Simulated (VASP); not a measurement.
# Ta(100), as cut: electronic structure

How does Ta(100) behave as a surface?

Main program and level: VASP 6.6.1; PBE; plane waves and PAW (Ta).

### 1. The structure

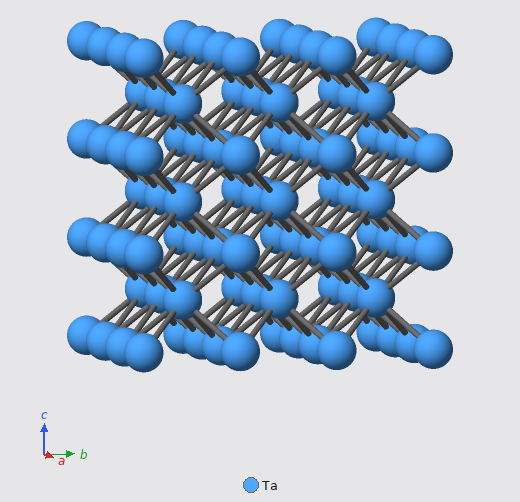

Start, viewed from the side, with the c axis up; tantalum blue. 3×3×1 cells are drawn. Some periodic images of atoms are drawn too.

The cell holds 7 atoms: 7 Ta. Its edges and angles: a = 3.310 Å, b = 3.310 Å, c = 27.930 Å, α = 90.0°, β = 90.0°, γ = 90.0°. Vacuum lies along c.

### 2. Potential and states of the slab

A static run writes the electrostatic potential without exchange and correlation (LVHAR), which is flat in the vacuum and gives the level to count from. The dipole correction cancels the field that unlike faces would set up across the vacuum.

INCAR reads:

```
SYSTEM = Ta
PREC = Normal
ENCUT = 300
EDIFF = 1E-06
NELM = 120
ISMEAR = -1
SIGMA = 0.1
LREAL = .FALSE.
ALGO = Fast
GGA = PE
NBANDS = 35
LORBIT = 11
LWAVE = .FALSE.
LCHARG = .TRUE.
IDIPOL = 3
LDIPOL = .TRUE.
DIPOL = 0.5 0.5 0.5
LVHAR = .TRUE.
LVACPOTAV = .TRUE.
LELF = .TRUE.
NEDOS = 1500
```

POSCAR reads:

```
Ta
1.0
    3.3100000000      0.0000000000      0.0000000000
    0.0000000000      3.3100000000      0.0000000000
    0.0000000000      0.0000000000     27.9300000000
Ta
7
Direct
    0.0000000000      0.0000000000      0.3222341568
    0.5000000000      0.5000000000      0.3814894379
    0.0000000000      0.0000000000      0.4407447189
    0.5000000000      0.5000000000      0.5000000000
    0.0000000000      0.0000000000      0.5592552811
    0.5000000000      0.5000000000      0.6185105621
    0.0000000000      0.0000000000      0.6777658432
```

KPOINTS reads:

```
Automatic mesh
0
Gamma
12 12 1
0 0 0
```

KPOINTS_OPT reads:

```
Line mode
14
Line-mode
Reciprocal
  0.50000000   0.50000000   0.00000000 M
  0.00000000   0.00000000   0.00000000 GAMMA

  0.00000000   0.00000000   0.00000000 GAMMA
  0.00000000   0.50000000   0.00000000 X

  0.00000000   0.50000000   0.00000000 X
  0.50000000   0.50000000   0.00000000 M
```

The projector-augmented-wave data sets are Ta (PBE family, release 64).

Run with:

```sh
> mpirun -np 2 vasp_std
```

What it wrote:

```text
[banner, memory and clock lines left out]
running    2 mpi-ranks, on    1 nodes
 distrk:  each k-point on    2 cores,    1 groups
 distr:  one band on    1 cores,    2 groups

 POSCAR found type information on POSCAR Ta
 POSCAR found :  1 types and       7 ions
 LDA part: xc-table for (Slater+PW92), standard interpolation
|                                                                             |
|           W    W    AA    RRRRR   N    N  II  N    N   GGGG   !!!           |
|           W    W   A  A   R    R  NN   N  II  NN   N  G    G  !!!           |
|           W    W  A    A  R    R  N N  N  II  N N  N  G       !!!           |
|           W WW W  AAAAAA  RRRRR   N  N N  II  N  N N  G  GGG   !            |
|           WW  WW  A    A  R   R   N   NN  II  N   NN  G    G                |
|           W    W  A    A  R    R  N    N  II  N    N   GGGG   !!!           |
|                                                                             |
|     The number of bands has been changed from the values supplied in        |
|     The orbitals not found in the WAVECAR file will be initialized with     |
|     random numbers, which is usually adequate. For correlated               |
|     calculations, however, you should redo the groundstate calculation.     |
|     I found NBANDS = 35. Now, NBANDS = 36.                                  |
|                                                                             |

 POSCAR, INCAR and KPOINTS ok, starting setup
 FFT: planning ... GRIDC
 FFT: planning ... GRID_SOFT
 FFT: planning ... GRID
 WAVECAR not read
 entering main loop
       N       E                     dE             d eps       ncg     rms          rms(c)
DAV:   1     0.679525437193E+02    0.67953E+02   -0.86089E+03  2032   0.473E+02
DAV:   2    -0.745508348912E+02   -0.14250E+03   -0.12869E+03  2936   0.118E+02
DAV:   3    -0.878328996091E+02   -0.13282E+02   -0.12555E+02  2552   0.345E+01
DAV:   4    -0.884122364102E+02   -0.57934E+00   -0.57073E+00  3096   0.749E+00
DAV:   5    -0.884343285436E+02   -0.22092E-01   -0.22049E-01  3124   0.139E+00    0.359E+01
RMM:   6    -0.114969290335E+03   -0.26535E+02   -0.62794E+01  2840   0.168E+01    0.242E+01
RMM:   7    -0.104910802069E+03    0.10058E+02   -0.40056E+01  2589   0.144E+01    0.206E+01
RMM:   8    -0.844887515261E+02    0.20422E+02   -0.84851E+00  2135   0.785E+00    0.121E+01
RMM:   9    -0.807217777500E+02    0.37670E+01   -0.19417E+00  2348   0.400E+00    0.691E+00
RMM:  10    -0.805941781913E+02    0.12760E+00   -0.51746E-01  2872   0.183E+00    0.629E+00
RMM:  11    -0.806061968459E+02   -0.12019E-01   -0.91278E-02  3121   0.735E-01    0.620E+00
RMM:  12    -0.806269980473E+02   -0.20801E-01   -0.10401E-02  3138   0.236E-01    0.622E+00
RMM:  13    -0.801162041581E+02    0.51079E+00   -0.67236E-02  3160   0.633E-01    0.496E+00
RMM:  14    -0.794310681292E+02    0.68514E+00   -0.47934E-01  3842   0.164E+00    0.178E+00
RMM:  15    -0.793890658951E+02    0.42002E-01   -0.23503E-02  2880   0.457E-01    0.117E+00
RMM:  16    -0.793996121309E+02   -0.10546E-01   -0.85761E-02  3262   0.738E-01    0.133E+00
RMM:  17    -0.793983437930E+02    0.12683E-02   -0.44286E-03  2937   0.191E-01    0.129E+00
RMM:  18    -0.793874904759E+02    0.10853E-01   -0.24988E-03  2600   0.130E-01    0.112E+00
RMM:  19    -0.793874225304E+02    0.67945E-04   -0.86525E-04  3005   0.717E-02    0.108E+00
RMM:  20    -0.793871053515E+02    0.31718E-03   -0.23340E-04  2951   0.372E-02    0.104E+00
RMM:  21    -0.793770631194E+02    0.10042E-01   -0.50512E-03  3651   0.167E-01    0.718E-01
RMM:  22    -0.793751775977E+02    0.18855E-02   -0.38201E-04  2860   0.487E-02    0.641E-01
RMM:  23    -0.793719361553E+02    0.32414E-02   -0.17619E-03  3427   0.993E-02    0.447E-01
RMM:  24    -0.793703246989E+02    0.16115E-02   -0.84743E-04  3122   0.663E-02    0.334E-01
RMM:  25    -0.793697910517E+02    0.53365E-03   -0.22195E-04  2953   0.346E-02    0.281E-01
RMM:  26    -0.793696580001E+02    0.13305E-03   -0.42780E-05  3125   0.148E-02    0.267E-01
RMM:  27    -0.793696491031E+02    0.88971E-05   -0.36840E-06  2373   0.489E-03    0.265E-01
RMM:  28    -0.793696205857E+02    0.28517E-04   -0.11242E-06  1875   0.303E-03    0.261E-01
RMM:  29    -0.793691310871E+02    0.48950E-03   -0.17995E-04  3958   0.314E-02    0.191E-01
RMM:  30    -0.793686602058E+02    0.47088E-03   -0.35915E-04  4010   0.438E-02    0.966E-02
RMM:  31    -0.793685871631E+02    0.73043E-04   -0.32347E-05  3557   0.132E-02    0.713E-02
RMM:  32    -0.793685247121E+02    0.62451E-04   -0.58042E-05  3768   0.180E-02    0.359E-02
RMM:  33    -0.793685179101E+02    0.68020E-05   -0.56980E-05  3727   0.174E-02    0.122E-02
RMM:  34    -0.793685259030E+02   -0.79929E-05   -0.54020E-06  2854   0.594E-03    0.183E-02
RMM:  35    -0.793685292822E+02   -0.33792E-05   -0.11773E-06  1610   0.311E-03    0.218E-02
RMM:  36    -0.793685291072E+02    0.17501E-06   -0.38795E-07  1398   0.180E-03
|                                                                             |
|           W    W    AA    RRRRR   N    N  II  N    N   GGGG   !!!           |
|           W    W   A  A   R    R  NN   N  II  NN   N  G    G  !!!           |
|           W    W  A    A  R    R  N N  N  II  N N  N  G       !!!           |
|           W WW W  AAAAAA  RRRRR   N  N N  II  N  N N  G  GGG   !            |
|           WW  WW  A    A  R   R   N   NN  II  N   NN  G    G                |
|           W    W  A    A  R    R  N    N  II  N    N   GGGG   !!!           |
|                                                                             |
|     Did not find any points to average over, which means that no vacuum     |
|     field-free region was found. Please increase the size of  your cell     |
|     in the dimension of the dipole correction to obtain accurate            |
|     workfunction values.                                                    |
|                                                                             |

   1 F= -.79368529E+02 E0= -.79244511E+02  d E =-.248036E+00
 Start KPOINTS_OPT (optional k-point list driver)
k-point batch [1-28\42]
       N       E                     dE             ncg
DAV:   1     0.183407390435E+04   -0.10864E+05     2016
DAV:   2    -0.154162504539E+04   -0.33757E+04     2816
DAV:   3    -0.190876494073E+04   -0.36714E+03     2772
DAV:   4    -0.192789389345E+04   -0.19129E+02     3128
DAV:   5    -0.192850412552E+04   -0.61023E+00     3136
DAV:   6    -0.192852549731E+04   -0.21372E-01     3264
DAV:   7    -0.192852622564E+04   -0.72832E-03     3288
DAV:   8    -0.192852625333E+04   -0.27694E-04     3064
DAV:   9    -0.192852625463E+04   -0.13000E-05     2344
DAV:  10    -0.192852625481E+04   -0.17534E-06     2088
k-point batch [29-42\42]
       N       E                     dE             ncg
DAV:   1     0.583752271934E+04   -0.12039E+05     1008
DAV:   2     0.412351645890E+04   -0.17140E+04     1484
DAV:   3     0.393698105299E+04   -0.18654E+03     1312
DAV:   4     0.392940497383E+04   -0.75761E+01     1584
DAV:   5     0.392916969557E+04   -0.23528E+00     1504
DAV:   6     0.392916008225E+04   -0.96133E-02     1632
DAV:   7     0.392915993844E+04   -0.14381E-03     1536
DAV:   8     0.392915993545E+04   -0.29940E-05     1424
DAV:   9     0.392915993533E+04   -0.11986E-06     1104
```

Wall time 2.3 min (2 MPI ranks of AMD EPYC 7R43, shared host); peak memory 0.35 GiB.

The logs omit lines about the potential files and the build; timing stands in the text.

OUTCAR, selected parts (step 2):

```text
ion  position               nearest neighbor table
   1  0.000  0.000  0.322-   2 2.87   2 2.87   2 2.87   2 2.87   3 3.31
   2  0.500  0.500  0.381-   3 2.87   3 2.87   3 2.87   3 2.87   1 2.87   1 2.87   1 2.87   1 2.87
                             4 3.31
   3  0.000  0.000  0.441-   2 2.87   2 2.87   2 2.87   2 2.87   4 2.87   4 2.87   4 2.87   4 2.87
                             1 3.31   5 3.31
   4  0.500  0.500  0.500-   3 2.87   5 2.87   3 2.87   5 2.87   3 2.87   5 2.87   3 2.87   5 2.87
                             2 3.31   6 3.31
   5  0.000  0.000  0.559-   6 2.87   6 2.87   6 2.87   6 2.87   4 2.87   4 2.87   4 2.87   4 2.87
                             7 3.31   3 3.31
   6  0.500  0.500  0.619-   5 2.87   5 2.87   5 2.87   5 2.87   7 2.87   7 2.87   7 2.87   7 2.87
                             4 3.31
   7  0.000  0.000  0.678-   6 2.87   6 2.87   6 2.87   6 2.87   5 3.31

  LATTYP: Found a simple tetragonal cell.
 ALAT       =     3.3100000000
 C/A-ratio  =     8.4380664653

 Subroutine GETGRP returns: Found 16 space group operations
 (whereof 16 operations were pure point group operations)

The static configuration has the point symmetry D_4h.

 Found     28 irreducible k-points:

   k-points           NKPTS =     28   k-points in BZ     NKDIM =     28   number of bands    NBANDS=     36

   dimension x,y,z NGX =    14 NGY =   14 NGZ =  120
   dimension x,y,z NGXF=    28 NGYF=   28 NGZF=  240

   ENCUT  =  300.0 eV  22.05 Ry    4.70 a.u.   4.67  4.67 39.44*2*pi/ulx,y,z

   NELECT =      35.0000    total number of electrons

 k-points in reciprocal lattice and weights: Automatic mesh
   0.00000000  0.00000000  0.00000000       0.007
   0.08333333  0.00000000  0.00000000       0.028
   0.16666667  0.00000000  0.00000000       0.028
   0.25000000  0.00000000  0.00000000       0.028
   0.33333333  0.00000000  0.00000000       0.028
   0.41666667  0.00000000  0.00000000       0.028
   0.50000000  0.00000000  0.00000000       0.014
   0.08333333  0.08333333  0.00000000       0.028
   0.16666667  0.08333333  0.00000000       0.056
[...]
0.50000000  0.41666667  0.00000000       0.028
   0.50000000  0.50000000  0.00000000       0.007

 dipolmoment           0.000000      0.000000     -0.000000 electrons x Angstroem

 average (electrostatic) potential at core
       1 -41.8096       2 -40.7352       3 -40.5531       4 -40.5374       5 -40.5531
       6 -40.7352       7 -41.8096

 E-fermi :   0.2599

 k-point     1 :       0.0000    0.0000    0.0000
  band No.  band energies     occupation
    ...
      9      -2.8488      2.00000
     10      -2.1165      2.00000
     11      -0.9122      1.99998
     12       0.1541      1.48478
     13       0.1958      1.31024
     14       0.5485      0.10570
     15       0.7229      0.01932
     16       0.7229      0.01932
     17       0.7924      0.00969
     18       0.7924      0.00969
    ...

 k-point     2 :       0.0833    0.0000    0.0000
  band No.  band energies     occupation
    ...
     10      -2.0552      2.00000
     11      -0.9434      1.99999
     12       0.0714      1.73645
     13       0.1449      1.51912
     14       0.2741      0.92942
     15       0.5027      0.16212
     16       0.5369      0.11799
     17       0.7754      0.01148
     18       0.7811      0.01084
     19       0.8776      0.00414
    ...

 k-point     3 :       0.1667    0.0000    0.0000
  band No.  band energies     occupation
    ...
     12      -0.2074      1.98149
     13      -0.0136      1.87819
     14       0.0091      1.84948
     15       0.0851      1.70341
     16       0.2091      1.24876
     17       0.3716      0.49332
     18       0.5612      0.09374
     19       0.6332      0.04675
     20       1.1479      0.00028
     21       1.1544      0.00026
    ...

  Total       -7.5839068     -7.5839068     -4.8784946      0.0000000      0.0000000      0.0000000
  in kB      -39.7078750    -39.7078750    -25.5428581      0.0000000      0.0000000      0.0000000
  external PRESSURE =     -34.9862027 kB  Pullay stress =       0.0000000 kB

  energy-cutoff  :      300.00
  volume of cell :      306.00
      direct lattice vectors                 reciprocal lattice vectors
     3.310000000  0.000000000  0.000000000     0.302114804  0.000000000  0.000000000
     0.000000000  3.310000000  0.000000000     0.000000000  0.302114804  0.000000000
     0.000000000  0.000000000 27.930000000     0.000000000  0.000000000  0.035803795

 POSITION                                       TOTAL-FORCE (eV/Angst)
 -----------------------------------------------------------------------------------
      0.00000      0.00000      9.00000         0.000000      0.000000      1.358609
      1.65500      1.65500     10.65500         0.000000     -0.000000     -1.164052
      0.00000      0.00000     12.31000        -0.000000      0.000000     -0.350347
      1.65500      1.65500     13.96500        -0.000000      0.000000     -0.000000
      0.00000      0.00000     15.62000        -0.000000      0.000000      0.350347
      1.65500      1.65500     17.27500        -0.000000     -0.000000      1.164052
      0.00000      0.00000     18.93000         0.000000      0.000000     -1.358609
 -----------------------------------------------------------------------------------
    total drift:                                0.000000      0.000000      0.000000

  FREE ENERGIE OF THE ION-ELECTRON SYSTEM (eV)
  ---------------------------------------------------
  free  energy   TOTEN  =       -79.3685291072 eV

  energy  without entropy=      -79.1204934731  energy(sigma->0) =      -79.24451129

 vacuum level on the upper side and lower side of the slab         4.261         4.261

 total charge
# of ion       s       p       d       tot
------------------------------------------
    1        0.697   0.438   3.037   4.172
    2        0.713   0.709   3.347   4.769
    3        0.704   0.714   3.379   4.796
    4        0.707   0.720   3.364   4.791
    5        0.704   0.714   3.379   4.796
    6        0.713   0.709   3.347   4.769
    7        0.697   0.438   3.037   4.172
--------------------------------------------------
tot          4.933   4.442  22.888  32.263

[... 3 further parts left out ...]
```

This run has no spin polarisation. Its electron count is odd, so without a moment it is a metal by construction. The data set Ta keeps the semicore shell frozen, which is cheaper and a little less accurate.

This step gave:

```yaml
electronic_cycles: 36
electrons: 35
free_energy_toten: -79.3685 eV
energy_at_zero_smearing: -79.2445 eV
fermi_energy: 0.2599 eV
metallic: yes
dos_at_the_fermi_level: 7.219 states/eV/cell
dipole_moment: 0, 0, 0 e·Å
vacuum_levels: 4.261, 4.261 eV
work_functions_of_the_upper_and_lower_face: 4.001, 4.001 eV
```

Electronic bands along the path, in eV, zero at the Fermi level; # counts the bands kept:

| point | #14 | #15 | #16 | #17 | #18 | #19 | #20 | #21 |
| --- | --- | --- | --- | --- | --- | --- | --- | --- |
| M | -1.23 | -1.23 | -0.45 | -0.45 | 0.64 | 0.64 | 2.13 | 2.13 |
| Γ | 0.29 | 0.46 | 0.46 | 0.53 | 0.53 | 0.68 | 0.68 | 0.76 |
| X | -0.84 | -0.77 | -0.05 | 0.16 | 0.18 | 0.23 | 0.34 | 1.08 |
| M | -1.23 | -1.23 | -0.45 | -0.45 | 0.64 | 0.64 | 2.13 | 2.13 |

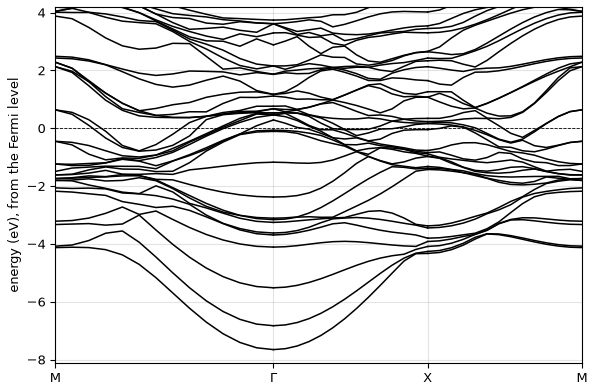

Electronic bands along the path.

The density of states has structure finer than the step of the table below, so its rows give means over 1 eV, whole bins alone (the curve runs from -8.65 to 6.28 eV). Peaks (eV: height): total -1.3: 11.6, -0.7: 11.6, 0.4: 10.9, 4.3: 10.4; Ta s -3.9: 1.66, 4.6: 0.351; Ta p -3.0: 0.864, -0.6: 1.79, 2.0: 0.969; Ta d -1.4: 9.66, 0.4: 8.57, 2.0: 5.52, 4.3: 9.06.

Density of states against energy, zero at the Fermi level; means over each step; values in states/eV/cell:

| energy (eV) | total | Ta s | Ta p | Ta d |
| --- | --- | --- | --- | --- |
| -8 | 0.0512 | 0.0421 | 0.00134 | 1.3e-5 |
| -7 | 0.412 | 0.321 | 0.0276 | 0.00421 |
| -6 | 0.794 | 0.558 | 0.0965 | 0.0353 |
| -5 | 1.56 | 0.907 | 0.236 | 0.245 |
| -4 | 4.03 | 1.46 | 0.442 | 1.82 |
| -3 | 6.57 | 1.15 | 0.690 | 4.17 |
| -2 | 6.31 | 0.236 | 0.703 | 4.94 |
| -1 | 10.9 | 0.162 | 1.49 | 8.61 |
| 0 | 8.87 | 0.174 | 1.30 | 6.55 |
| 1 | 6.13 | 0.111 | 0.781 | 4.31 |
| 2 | 6.53 | 0.177 | 0.755 | 4.56 |
| 3 | 6.49 | 0.130 | 0.328 | 5.57 |
| 4 | 8.88 | 0.188 | 0.261 | 7.61 |
| 5 | 4.40 | 0.165 | 0.153 | 3.86 |

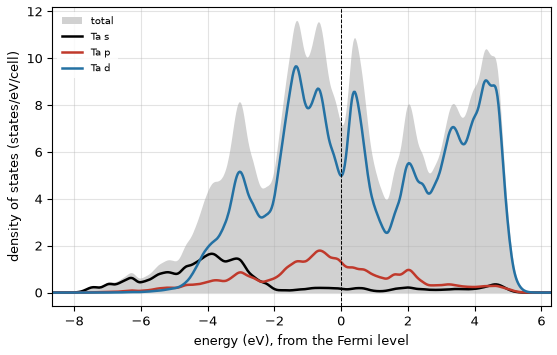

Density of states against energy.

The planar average of the electrostatic potential oscillates, so the rows of the table below give means over windows of 1.63 Å about each position, cut where the curve ends. Its maxima inside the range that stand out by 2 % of the span (Å: eV): 9.9: -5.38, 11.5: -5.41, 13.2: -5.34, 14.8: -5.34, 16.4: -5.41, 18.0: -5.38. Its minima: 9.1: -6.70, 10.7: -6.35, 12.3: -6.24, 14.0: -6.18, 15.6: -6.24, 17.2: -6.35, 18.9: -6.70.

Zero at the Fermi level. Planar average of the electrostatic potential against height; means over each step:

| height (Å) | planar average of the electrostatic potential (eV) |
| --- | --- |
| 0.81 | 4.01 |
| 2.44 | 4.01 |
| 4.07 | 4.00 |
| 5.71 | 3.94 |
| 7.33 | 2.12 |
| 8.96 | -5.49 |
| 10.59 | -5.82 |
| 12.22 | -5.77 |
| 13.85 | -5.71 |
| 15.48 | -5.76 |
| 17.11 | -5.83 |
| 18.75 | -5.83 |
| 20.38 | 1.23 |
| 22.00 | 3.90 |
| 23.64 | 4.00 |
| 25.27 | 4.01 |
| 26.89 | 4.01 |

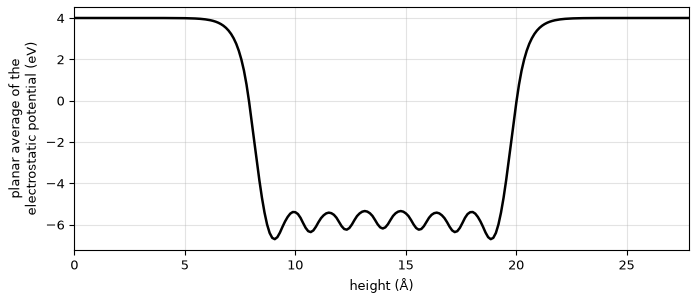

Planar average of the electrostatic potential against height.

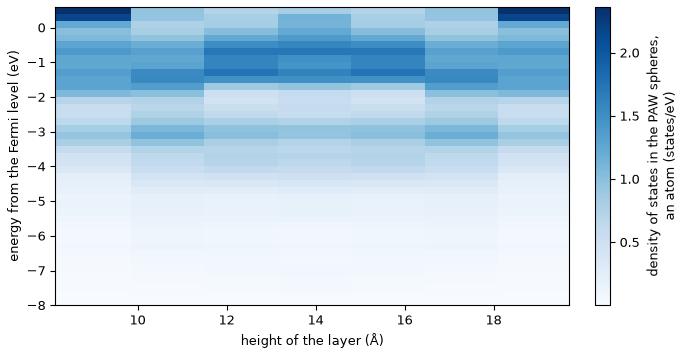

Density of states in the PAW spheres, an atom over height of the layer and energy from the Fermi level.

Force by atom:

| atom | x (eV/Å) | y (eV/Å) | z (eV/Å) | size |
| --- | --- | --- | --- | --- |
| Ta1 | 0.00 | 0.00 | 1.36 | 1.36 |
| Ta2 | 0.00 | 0.00 | -1.16 | 1.16 |
| Ta3 | 0.00 | 0.00 | -0.35 | 0.35 |
| Ta4 | 0.00 | 0.00 | 0.00 | 0.00 |
| Ta5 | 0.00 | 0.00 | 0.35 | 0.35 |
| Ta6 | 0.00 | 0.00 | 1.16 | 1.16 |
| Ta7 | 0.00 | 0.00 | -1.36 | 1.36 |

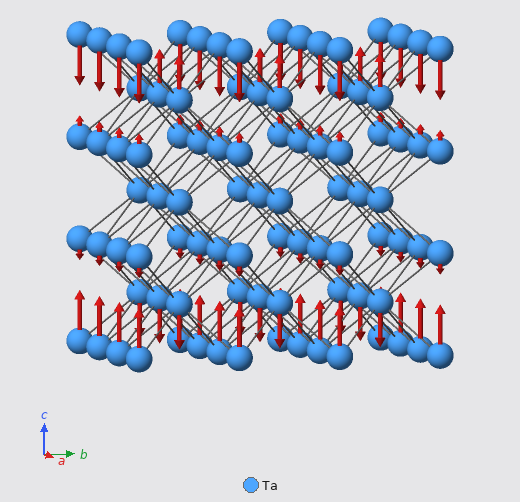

Force as arrows, the longest 1.36 eV/Å. 3×3×1 cells are drawn. Some periodic images of atoms are drawn too.

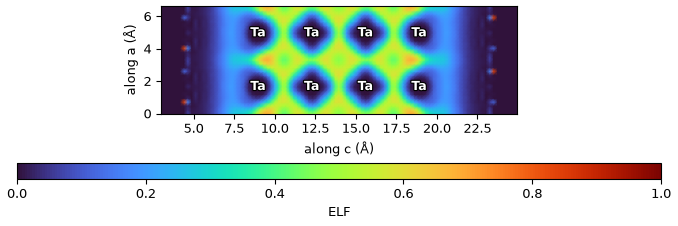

ELF in the ca plane at fractional y = 0.000, with atoms of Ta within 0.2 Å of it. It is the smooth field of the valence electrons, not physical close to the nuclei. The map starts off the cell's origin, so that atoms lie inside it. The far vacuum is left out of the map.

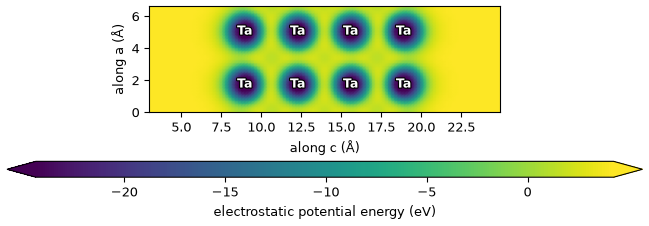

Electrostatic potential energy in the ca plane at fractional y = 0.000, with atoms of Ta within 0.2 Å of it. With pseudopotentials it is smooth inside the atoms' cores, unlike the true potential. The map starts off the cell's origin, so that atoms lie inside it. The far vacuum is left out of the map.

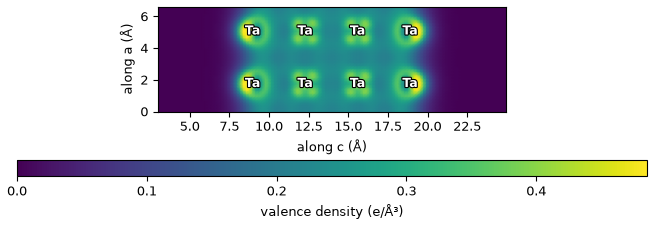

Valence density in the ca plane at fractional y = 0.000, with atoms of Ta within 0.2 Å of it. It is the smooth field of the valence electrons, not physical close to the nuclei. The map starts off the cell's origin, so that atoms lie inside it. The far vacuum is left out of the map.

The map of layer states is cut here 0.5 eV above the Fermi level, so it leaves out the states above that.

The vacuum level lies 4.00 eV above the Fermi level at the upper face; both faces agree, as the slab has next to no dipole.

The program found no field-free point at its default tolerance, but its printed level agrees with the flat part of the planar average.

On this mesh the fine structure of the density of states is sampling noise, and high empty states may be cut by the number of bands.

### 3. Derived quantities

This step: slab, PBE; plane waves and PAW (VASP 6.6.1).

Derived from the runs above.

### 4. Summary of results

| Item | Value |
| --- | --- |
| work function of the clean slab | 4.00 eV |

What this shows: The work function is 4.00 eV at both faces. Spin-orbit coupling is left out, which matters for the heavy elements here. No atom was relaxed. The cell in the plane was kept as given and was not relaxed here.

[Lines on the potential files, build, host, timing and source positions are cut from VASP's logs without a mark.]

[Logs are printed without paths, hosts, clocks, repeated set-up lines and the standing remarks that a program may print on its own settings, such as how far it seeks lower states.]

[Hosts, paths, dates, database ids (printed as entryN), source tags and the programs' standing remarks are cut or masked in the printed files.]

[Runs that stopped without an error message from VASP are left out.]

[In band tables of VASP the shares of atoms and orbitals are scaled to a sum of 1 inside the atoms' spheres.]
